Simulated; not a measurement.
**PtSe: single-point calculation**

- system: PtSe (2 atoms in the cell)
- method: DFT, PBEsol, plane waves, PAW, no spin polarisation

Figures and captions count atoms from 1; the log counts them from 0 in places.

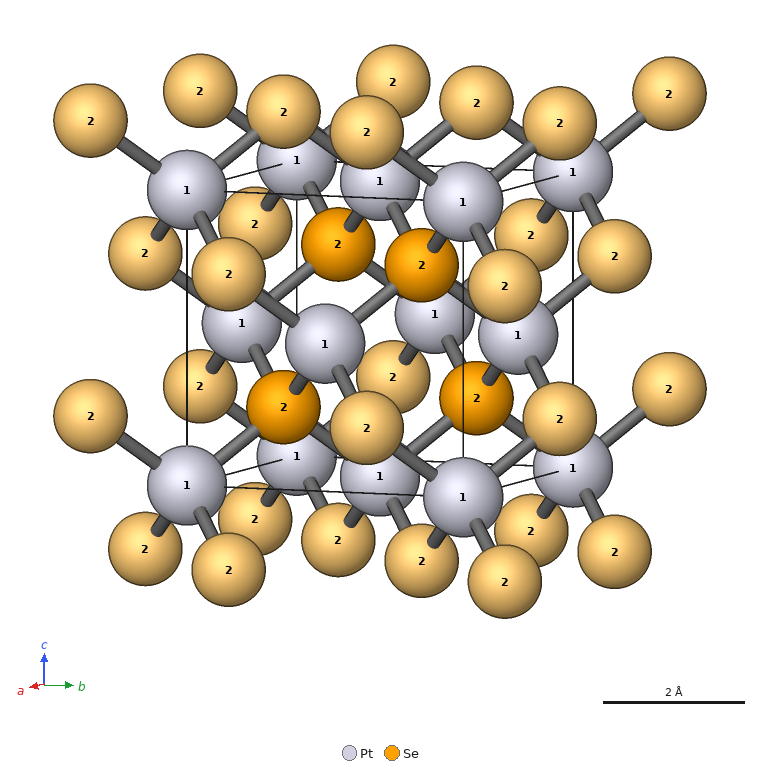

*The input geometry (ball-and-stick view of the cell 4 times as large as that of the calculation, set on its symmetry axes, seen slightly off an axis; neighbours outside the cell are drawn fainter; atoms are numbered from 1 in the order of the input). An atom can appear more than once, as a periodic image.*

### Input file
```yaml
crystal:
  lattice:
    - [0.0, 2.1186976638, 2.1186976638]
    - [2.1186976638, 0.0, 2.1186976638]
    - [2.1186976638, 2.1186976638, 0.0]
  atoms:
    - { symbol: Pt, position: [0.0, 0.0, 0.0] }
    - { symbol: Se, position: [0.25, 0.25, 0.25] }
kpoints:
  mp_grid: { grid: [9, 9, 9] }
  band_path:
    path:
      - [0.0, 0.0, 0.0]
      - [-0.5, -0.5, 0.0]
      - [-0.375, -0.375, 0.25]
      - [-0.375, 0.0, 0.375]
      - [0.0, 0.0, 0.0]
      - [0.0, 0.0, 0.5]
      - [-0.5, -0.25, 0.25]
      - [-0.5, -0.5, 0.0]
    npoints: 8
scf:
  occupations: { method: fermi_dirac, width: 0.1 }
  lower_state_search: light
hamiltonian:
  xc: pbesol
  pseudopotentials: { kind: paw }
output:
  forces: true
  stress: true
  eigenvalues: true
  populations: true
  write_density: true
  write_potential: true
  elf: true
  volumetric_format: npy
```

Launched with:
```bash
dft run input.yaml --threads 1 --pin off --max-ram 2048MiB --backend cpu --events-out ev --progress --plain --runs-dir out
```

### Output
```
Engine: dft, aarch64-unknown-linux-gnu
Pseudopotentials: kind: paw
Pseudopotential: Pt, paw, valence charge 18, recommended cutoff 420 eV (normal), Pt.paw
Pseudopotential: Se, paw, valence charge 16, recommended cutoff 420 eV (normal), Se.paw
Functional definition: PBEsol
  exchange = pbesol_x
  correlation = pbesol_c
Crystal: 2 atoms, lattice volume = 19.021 Å³
Basis set: ecut = 420 eV, 339 PW (Γ), exchange–correlation on 48×48×48 points (8 copies of the dense FFT grid, shifted against one another)
Bands: 21, of which v1, the nominal top of the filled ones, is band 17 counted from 1 (16 counted from 0)
Symmetry: 24 space group operations
Space group: F-43m (ITA 216), of the structure as read, at distance tolerance 2.7e-5 Å
k-points: 35 of 729 (time reversal used)
Non-local potential: Pt, projectors of the file, l = 0: 3, l = 1: 2, l = 2: 2, l = 3: 1
Non-local potential: Se, projectors of the file, l = 0: 2, l = 1: 2, l = 2: 3, l = 3: 1
PAW form: soft (Blöchl's): semilocal exchange-correlation on the pseudo side does not see the compensation charge
PAW frozen core: Pt, regenerated for the run's functional, and the local potential with it (the file was generated under x = pbe(κ = 0.804, μ = 0.2195149727645171), c = pbe(β = 0.06672455060314922))
PAW frozen core: Se, regenerated for the run's functional, and the local potential with it (the file was generated under x = pbe(κ = 0.804, μ = 0.2195149727645171), c = pbe(β = 0.06672455060314922))
PAW one-centre angular grid: Pt, 590 points (default); XC on 64 Gauss nodes
PAW one-centre angular grid: Se, 590 points (default); XC on 64 Gauss nodes
Initial density: superposition of atomic densities (neutral atoms: chi_scale 0, normalization atom), corrected by the library's trained network
Initial wavefunctions: pseudopotential atomic-orbital guess
Functional: x = pbesol(κ = 0.804, μ = 0.12345679012345678), c = pbesol(β = 0.046)
SCF iter   1: F=—  HF=-17782.357798 eV  |F-HF|=—  |Δ(HF+E_count)|=         —  Δρ=4.89e-2  dr2=3.78e-1  ethr=1.77e-3  ⟨swp⟩=6.1  Hψ=3987  notcnv=0
preconditioner: auto → Kerker (q_TF=auto, 3.006 Å⁻¹)  [metal: Δε(μ)=0.265 eV  Ē_g=17.898 eV  σ=0.100 eV  W_gap=0.45  n_scr=14 (ndim 8)  ℏωp=34.1 eV  f_vac=0.000  D(μ)=0.43/eV (n_scr^D=0)]
SCF iter   2: F=—  HF=-17782.225956 eV  |F-HF|=—  |Δ(HF+E_count)|=   1.32e-1  Δρ=2.92e-2  dr2=1.50e-1  ethr=1.11e-3  ⟨swp⟩=2.1  Hψ=1185  notcnv=0  defer=6
SCF iter   3: F=—  HF=-17782.168533 eV  |F-HF|=—  |Δ(HF+E_count)|=   5.74e-2  Δρ=8.23e-3  dr2=1.70e-2  ethr=4.40e-4  ⟨swp⟩=2.3  Hψ=1174  notcnv=0  defer=6
SCF iter   4: F=—  HF=-17782.159662 eV  |F-HF|=—  |Δ(HF+E_count)|=   8.87e-3  Δρ=3.24e-3  dr2=1.34e-3  ethr=5.00e-5  ⟨swp⟩=2.0  Hψ=1318  notcnv=0  defer=6
SCF iter   5: F=—  HF=-17782.159389 eV  |F-HF|=—  |Δ(HF+E_count)|=   2.73e-4  Δρ=4.38e-4  dr2=2.04e-5  ethr=3.93e-6  ⟨swp⟩=2.2  Hψ=1213  notcnv=0  defer=6
SCF iter   6: F=—  HF=-17782.159399 eV  |F-HF|=—  |Δ(HF+E_count)|=   9.64e-6  Δρ=9.75e-5  dr2=1.30e-6  ethr=6.01e-8  ⟨swp⟩=2.2  Hψ=1255  notcnv=0  defer=6
SCF iter   7: F=-17782.159399 eV  HF=-17782.159399 eV  |F-HF|=6.13e-8  |Δ(HF+E_count)|=   6.83e-8  Δρ=2.23e-5  dr2=8.00e-8  ethr=2.94e-10  ⟨swp⟩=8.6  Hψ=5941  notcnv=0
SCF 1 converged in 7 iterations: F = -17782.159399 eV  dr2 = 8.00e-8
  greatest PAW one-centre occupation: 1.008 electrons in one spin orbital (limit 2), on the Pt atom at site 0 (counted from 0), in its partial waves of l = 1
```

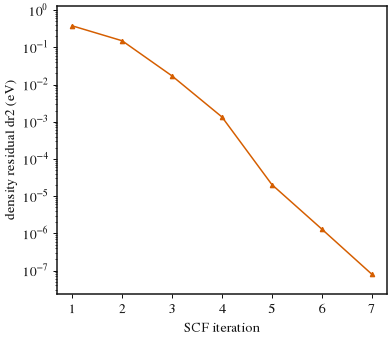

*Convergence of the self-consistent field: density residual dr2 against the SCF iteration.*

The residual falls at every step.

```
NSCF: frozen V_eff on 57 k-points
SCF converged after 7 iterations
Free energy (F): -17782.159399 eV
Harris-Foulkes:  -17782.159399 eV  (|F-HF|=6.13e-8)
Internal energy: -17782.144589 eV  (E = F + TS)
E sigma→0 (E₀):  -17782.151994 eV
Entropy (-TS):   -0.014809 eV (-7.405 meV/atom)
Fermi energy:    37.209513 eV
--- Per-component energies (eV) ---
  E_band       = -0.751088
  E_kinetic    = 848.700258
  E_local      = -2784.648488  (includes V_loc(G=0)·N_el)
  E_nonlocal   = -373.692128
  E_hartree    = 1416.173215
  E_xc         = -391.416589
  E_vxc        = -436.448746  (∫ρ·V_xc dr)
  E_paw        = -11195.387782  (= ΣΔE_a)
  E_vpaw       = -87.021187  (= ΣTr[D̂ρ^β])
  E_aug_tail   = -0.000432  (compensation charges beyond the density's cutoff)
  E_ewald      = -5303.168075
  E_core_change = 1.295432  (= ΣΔE_core)
  E_smearing   = -0.014809  (= −TS)
  E_closure    = 0.000000  (closes the sum)
  Σ components = -17782.159399   (vs F -17782.159399, Δ=0.00e0)
--- Forces (eV/Å), atoms counted from 1 ---
  atom   1  Pt    -0.00000000     0.00000000    -0.00000000
  atom   2  Se    -0.00000000     0.00000000     0.00000000
  max |Σ_I F_I| component: 4.81e-16 eV/Å
--- Stress (GPa, compression-positive) ---
      719.581961       0.000000       0.000000
       -0.000000     719.581961      -0.000000
        0.000000      -0.000000     719.581961
  P = ⅓ Tr σ = 719.5820 GPa (7195.820 kbar)
--- Band table (eV; the first three rows and the last of 35) ---
  k-point 0: bands = ["-66.1981", "-21.4354", "-21.4354", "-21.4354", "-15.6179", "-15.6179", "-15.2665", "-15.2665", "-15.2665", "12.4570", "22.1521", "22.1521", "22.1521", "27.3723", "27.3723", "38.5271", "41.1547", "41.1547", "41.1547", "48.5564", "48.5564"]
  k-point 1: bands = ["-66.1957", "-21.4399", "-21.4317", "-21.4317", "-15.6188", "-15.6188", "-15.3162", "-15.2778", "-15.2778", "12.7974", "21.9937", "22.3221", "22.3221", "27.2595", "27.2595", "38.9381", "40.3741", "41.6091", "41.6091", "45.7673", "47.4883"]
  k-point 2: bands = ["-66.1895", "-21.4503", "-21.4223", "-21.4223", "-15.6203", "-15.6203", "-15.4412", "-15.3070", "-15.3070", "13.6831", "21.7825", "22.6945", "22.6945", "27.1827", "27.1827", "36.8980", "40.8410", "41.8094", "41.8094", "43.5311", "46.1685"]
  k-point 34: bands = ["-66.1708", "-21.4771", "-21.4002", "-21.3812", "-15.6750", "-15.6547", "-15.5922", "-15.5194", "-15.4215", "16.5716", "21.5750", "23.6758", "25.4849", "27.1636", "28.6824", "30.7054", "32.8471", "36.2478", "44.6344", "46.1821", "48.1574"]
--- Löwdin populations: 2 sites ---
  site symbol       q [e]
     0     Pt     17.6011
     1     Se     15.9319
  spilling = 0.013736 (of n_electrons = 34.000000)
```

### File rho_z.tsv
```
# z_ang	rho[e/angstrom^3]
# format = dft-planar-average/11
# lattice	0.000000000	2.118697664	2.118697664
# lattice	2.118697664	0.000000000	2.118697664
# lattice	2.118697664	2.118697664	0.000000000
# sites	2
# site	78	0.000000000	0.000000000	0.000000000
# site	34	1.059348832	1.059348832	1.059348832
0.000000	2.485793e0
0.124845	2.629677e0
0.249691	2.786043e0
0.374536	2.992053e0
0.499382	3.228031e0
0.624227	3.377841e0
0.749073	3.281229e0
0.873918	2.872683e0
0.998764	2.259840e0
1.123609	1.638911e0
1.248455	1.151322e0
1.373300	8.312439e-1
1.498145	6.467675e-1
1.622991	5.536805e-1
1.747836	5.198764e-1
1.872682	5.302830e-1
1.997527	5.893576e-1
2.122373	7.142981e-1
2.247218	9.155204e-1
2.372064	1.184840e0
2.496909	1.496382e0
2.621755	1.810831e0
2.746600	2.089637e0
2.871446	2.313456e0
```

### Results in brief

| quantity | value |
| --- | --- |
| outcome | converged |
| space group (tolerance 0.01 Å) | F-43m (216) |
| electrons treated | 34 |
| free energy | −17782.1594 eV |
| Fermi energy | 37.210 eV |
| pressure | 719.58 GPa |
| largest force (length of the vector) | under 0.001 eV/Å |
| hardware | 1 thread of Arm Neoverse V2, 112 GiB of memory available, shared host |
| wall time | 3.7 s |
| peak memory | 0.29 GiB |

### Notes

Settings chosen away from the usual ones: kpoints.mp_grid.grid = [9, 9, 9], scf.lower_state_search = "light". These settings are looser than, or depart from, a standard set-up, so the numbers are not reference values for this system. Spin–orbit coupling is left out, which matters for Pt.
